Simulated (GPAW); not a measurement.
# Eigenchannels: Nb chain with two Sn atoms in line

The transmission of a Nb chain with two Sn atoms in line is taken apart here into eigenchannels, independent ways through the junction (PBE in GPAW, DZP basis). They are numbered by size at each energy, so that one number can stand for different waves at different energies. Spin–orbit coupling is left out. Both spins are treated alike.

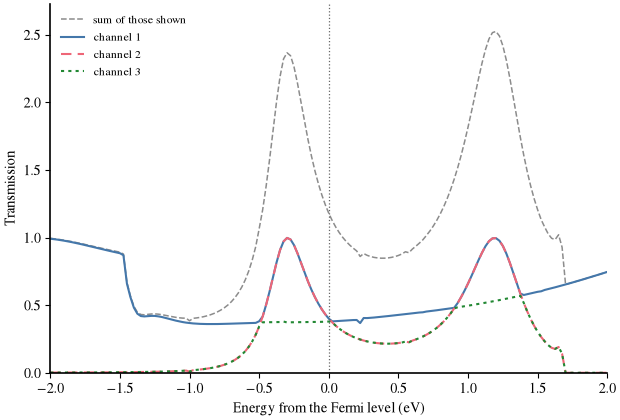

At the Fermi level channel 1, channel 2 and channel 3 pass 0.40, 0.40 and 0.38 of an electron wave for each spin. In this window channel 2 passes more than a tenth only between −0.65 and 1.68 eV. The leads are straight, evenly spaced chains, which a free chain of such atoms needn't be.

Values given without a source come from calculations.

The run (GPAW, transmission, PBE, LCAO, Nb8Sn, 18 atoms, k-mesh 1×1×2, basis dzp, transverse mesh 1×1) took 6 min on 1 thread of Arm Neoverse V1, shared host.
